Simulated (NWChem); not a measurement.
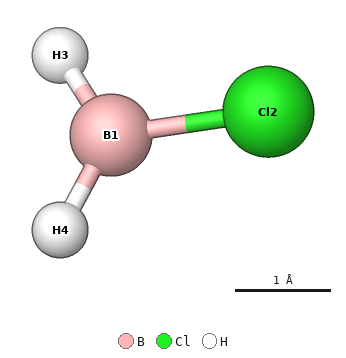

**Figure 1.** The structure (ball-and-stick view, seen at an oblique angle; atoms are numbered from 1 in the order of the input). Bond lengths as drawn: B–Cl 1.73 Å and B–H 1.19 Å.

**Run report: BH$_{2}$Cl, single-point calculation (part 1 of 2)**

- system: BH$_{2}$Cl
- method: PBE/jun-cc-pV(D+d)Z, RKS (NWChem 7.3.0)

## Log
```
Northwest Computational Chemistry Package (NWChem) 7.3.0
             --------------------------------------------------------

           Job information
           ---------------

    nwchem branch   = 7.3.0
    use scalapack   = T
    input           = bclh2.nw
    prefix          = bclh2.
    data base       = ./bclh2.db
    status          = startup
    nproc           =        1

           Memory information
           ------------------

    heap     =     72089598 doubles =      550.0 Mbytes
    stack    =     72089595 doubles =      550.0 Mbytes
    global   =    144179200 doubles =     1100.0 Mbytes (distinct from heap & stack)
    total    =    288358393 doubles =     2200.0 Mbytes
    verify   = yes
    hardfail = no

           Directory information
           ---------------------

  0 permanent = .
  0 scratch   = .

                                NWChem Input Module
                                -------------------

                                       BClH2
                                       -----

 Scaling coordinates for geometry "geometry" by  1.889725989
 (inverse scale =  0.529177249)

                             Geometry "geometry" -> ""
                             -------------------------

 Output coordinates in angstroms (scale by  1.889725989 to convert to a.u.)

  No.       Tag          Charge          X              Y              Z
 ---- ---------------- ---------- -------------- -------------- --------------
    1 B                    5.0000    -3.79305000    -2.06885000     1.85720000
    2 Cl                  17.0000    -3.92624000    -2.99699000     0.39961000
    3 H                    1.0000    -2.74549000    -2.05867000     2.42207000
    4 H                    1.0000    -4.75423000    -1.47814000     2.23604000
    5 bqC                  0.0000    -0.12290000     0.48165000    -0.53668000
    6 bqC                  0.0000     0.09800000    -0.38395000     0.42782000
    7 bqF                  0.0000    -0.46190000    -0.35295000     1.61532000
    8 bqF                  0.0000     0.91220000    -1.41145000     0.35072000
    9 bqH                  0.0000     0.38720000     0.37125000    -1.48068000
   10 bqH                  0.0000    -0.81260000     1.29545000    -0.37648000

      Atomic Mass
      -----------

      B                 11.009310
      Cl                34.968850
      H                  1.007825

 Effective nuclear repulsion energy (a.u.)      37.7829664280

            Nuclear Dipole moment (a.u.)
            ----------------------------
        X                 Y               Z
 ---------------- ---------------- ----------------
  -176.1433436078  -122.5107279698    39.1881548937

            XYZ format geometry
            -------------------
    10
 geometry
 B                    -3.79305000    -2.06885000     1.85720000
 Cl                   -3.92624000    -2.99699000     0.39961000
 H                    -2.74549000    -2.05867000     2.42207000
 H                    -4.75423000    -1.47814000     2.23604000
 bqC                  -0.12290000     0.48165000    -0.53668000
 bqC                   0.09800000    -0.38395000     0.42782000
 bqF                  -0.46190000    -0.35295000     1.61532000
 bqF                   0.91220000    -1.41145000     0.35072000
 bqH                   0.38720000     0.37125000    -1.48068000
 bqH                  -0.81260000     1.29545000    -0.37648000

 ==============================================================================
                                internuclear distances
 ------------------------------------------------------------------------------
       center one      |      center two      | atomic units |  angstroms
 ------------------------------------------------------------------------------
    2 Cl               |   1 B                |     3.27515  |     1.73313
    3 H                |   1 B                |     2.24914  |     1.19019
    4 H                |   1 B                |     2.24895  |     1.19009
    6 bqC              |   5 bqC              |     2.48434  |     1.31466
    7 bqF              |   5 bqC              |     4.40861  |     2.33293
    7 bqF              |   6 bqC              |     2.48167  |     1.31324
    8 bqF              |   5 bqC              |     4.40867  |     2.33297
    8 bqF              |   6 bqC              |     2.48168  |     1.31325
    8 bqF              |   7 bqF              |     4.05644  |     2.14658
    9 bqH              |   5 bqC              |     2.03839  |     1.07867
    9 bqH              |   6 bqC              |     3.91695  |     2.07276
    9 bqH              |   7 bqF              |     6.21908  |     3.29100
    9 bqH              |   8 bqF              |     4.93058  |     2.60915
   10 bqH              |   5 bqC              |     2.03847  |     1.07871
   10 bqH              |   6 bqC              |     3.91701  |     2.07279
   10 bqH              |   7 bqF              |     4.93051  |     2.60911
   10 bqH              |   8 bqF              |     6.21920  |     3.29106
   10 bqH              |   9 bqH              |     3.54187  |     1.87428
 ------------------------------------------------------------------------------
                         number of included internuclear distances:         18
 ==============================================================================

 ==============================================================================
                                 internuclear angles
 ------------------------------------------------------------------------------
        center 1       |       center 2       |       center 3       |  degrees
 ------------------------------------------------------------------------------
    2 Cl               |   1 B                |   3 H                |   118.12
    2 Cl               |   1 B                |   4 H                |   118.13
    3 H                |   1 B                |   4 H                |   123.75
    5 bqC              |   6 bqC              |   7 bqF              |   125.19
    5 bqC              |   6 bqC              |   8 bqF              |   125.19
    6 bqC              |   5 bqC              |   9 bqH              |   119.68
    6 bqC              |   5 bqC              |  10 bqH              |   119.68
    5 bqC              |   7 bqF              |   8 bqF              |    62.61
    7 bqF              |   5 bqC              |   9 bqH              |   147.07
    7 bqF              |   5 bqC              |  10 bqH              |    92.29
    8 bqF              |   5 bqC              |   9 bqH              |    92.29
    8 bqF              |   5 bqC              |  10 bqH              |   147.07
    9 bqH              |   5 bqC              |  10 bqH              |   120.63
    5 bqC              |   6 bqC              |   7 bqF              |   125.19
    5 bqC              |   6 bqC              |   8 bqF              |   125.19
    6 bqC              |   5 bqC              |   9 bqH              |   119.68
    6 bqC              |   5 bqC              |  10 bqH              |   119.68
    7 bqF              |   6 bqC              |   8 bqF              |   109.63
    7 bqF              |   6 bqC              |   9 bqH              |   152.06
    7 bqF              |   6 bqC              |  10 bqH              |    98.31
    8 bqF              |   6 bqC              |   9 bqH              |    98.31
    8 bqF              |   6 bqC              |  10 bqH              |   152.07
    6 bqC              |   9 bqH              |  10 bqH              |    63.12
    7 bqF              |   6 bqC              |   5 bqC              |   125.19
    5 bqC              |   7 bqF              |   8 bqF              |    62.61
    7 bqF              |   5 bqC              |   9 bqH              |   147.07
    7 bqF              |   5 bqC              |  10 bqH              |    92.29
    7 bqF              |   6 bqC              |   8 bqF              |   109.63
    7 bqF              |   6 bqC              |   9 bqH              |   152.06
    7 bqF              |   6 bqC              |  10 bqH              |    98.31
    7 bqF              |   8 bqF              |   9 bqH              |    87.01
    8 bqF              |   7 bqF              |  10 bqH              |    87.01
    7 bqF              |  10 bqH              |   9 bqH              |    92.99
    8 bqF              |   6 bqC              |   5 bqC              |   125.19
    8 bqF              |   7 bqF              |   5 bqC              |    62.61
    8 bqF              |   5 bqC              |   9 bqH              |    92.29
    8 bqF              |   5 bqC              |  10 bqH              |   147.07
    8 bqF              |   6 bqC              |   7 bqF              |   109.63
    8 bqF              |   6 bqC              |   9 bqH              |    98.31
    8 bqF              |   6 bqC              |  10 bqH              |   152.07
    7 bqF              |   8 bqF              |   9 bqH              |    87.01
    8 bqF              |   7 bqF              |  10 bqH              |    87.01
    8 bqF              |   9 bqH              |  10 bqH              |    92.99
    9 bqH              |   5 bqC              |   6 bqC              |   119.68
    9 bqH              |   5 bqC              |   7 bqF              |   147.07
    9 bqH              |   5 bqC              |   8 bqF              |    92.29
    9 bqH              |   5 bqC              |  10 bqH              |   120.63
    9 bqH              |   6 bqC              |   7 bqF              |   152.06
    9 bqH              |   6 bqC              |   8 bqF              |    98.31
    6 bqC              |   9 bqH              |  10 bqH              |    63.12
    9 bqH              |   8 bqF              |   7 bqF              |    87.01
    9 bqH              |  10 bqH              |   7 bqF              |    92.99
    8 bqF              |   9 bqH              |  10 bqH              |    92.99
   10 bqH              |   5 bqC              |   6 bqC              |   119.68
   10 bqH              |   5 bqC              |   7 bqF              |    92.29
   10 bqH              |   5 bqC              |   8 bqF              |   147.07
   10 bqH              |   5 bqC              |   9 bqH              |   120.63
   10 bqH              |   6 bqC              |   7 bqF              |    98.31
   10 bqH              |   6 bqC              |   8 bqF              |   152.07
   10 bqH              |   9 bqH              |   6 bqC              |    63.12
   10 bqH              |   7 bqF              |   8 bqF              |    87.01
    7 bqF              |  10 bqH              |   9 bqH              |    92.99
   10 bqH              |   9 bqH              |   8 bqF              |    92.99
 ------------------------------------------------------------------------------
                            number of included internuclear angles:         63
 ==============================================================================

                      Basis "ao basis" -> "" (spherical)
                      -----
  [basis functions not shown]

 Summary of "ao basis" -> "" (spherical)
 ------------------------------------------------------------------------------
       Tag                 Description            Shells   Functions and Types
 ---------------- ------------------------------  ------  ---------------------
 B                      jun-cc-pV(D+d)Z              8       18   4s3p1d
 Cl                     jun-cc-pV(D+d)Z             11       27   5s4p2d
 H                      jun-cc-pV(D+d)Z              3        5   2s1p
 bqC                    jun-cc-pV(D+d)Z              8       18   4s3p1d
 bqF                    jun-cc-pV(D+d)Z              8       18   4s3p1d
 bqH                    jun-cc-pV(D+d)Z              3        5   2s1p

  pbe96 is a nonlocal functional; adding pw91lda local functional.
```

Timing: the NWChem run behind this (4 atoms in its input) took 50 s of wall time on one thread of Intel Xeon Platinum 8488C (Sapphire Rapids). The command was `nwchem bclh2.nw > bclh2.out`. The host was shared, so the time is rough.
